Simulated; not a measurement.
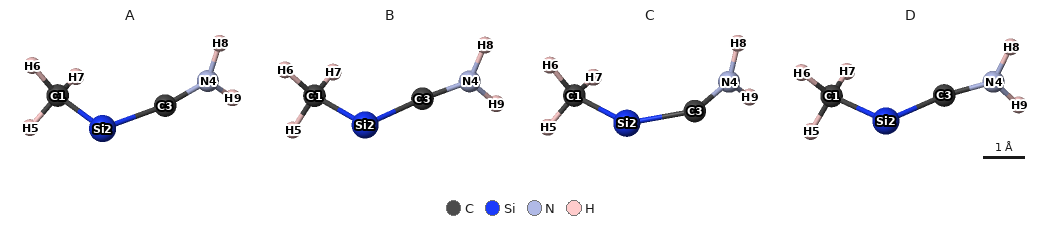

4 geometries from one relaxation of C2H5NSi, in shuffled order. Style: ball-and-stick. Shown from a free direction.

The run was meant to prepare an end point of a later path (torsion) calculation, from a guessed geometry; whether the relaxed structure still is that end point isn't judged here.

Level of theory: RKS PBE-D4/6-31G*. Set-up: no spin polarisation; force threshold 0.015 eV/Å; at most 40 steps.

Q: Put them in the order of the run, from the start to the converged end.

A: C, A, B, D. They are steps 0, 2, 6, 17, at +175.2 kJ/mol, +15.3 kJ/mol, +2.07 kJ/mol relative to the last. C3 moves most after the best rigid fit: 0.65 Å. Largest moves by element: C 0.65 Å, H 0.35 Å, N 0.11 Å, Si 0.11 Å. Near-neighbour distances that change, for instance: C1–Si2 1.897 → 1.955 Å, C3–N4 1.329 → 1.303 Å, N4–H8 1.012 → 1.029 Å, C1–H5 1.088 → 1.104 Å. Among the angles between lasting bonds that change: Si2–C3–N4 140.3° → 166.3°, C1–Si2–C3 124.2° → 102.0°, Si2–C1–H7 110.6° → 115.3°. The energy falls by 175.2 kJ/mol in 15 accepted moves (17 points after the start). The largest force component goes from 3.2 to 0.0027 eV/Å. The line search rejected the trial steps at points 3, 9 of the run, counted from 0. The run took 37 s on 1 thread of Intel(R) Xeon(R) Platinum 8375C CPU @ 2.90GHz (Ice Lake), with other jobs on the host, peak memory 0.15 GiB.
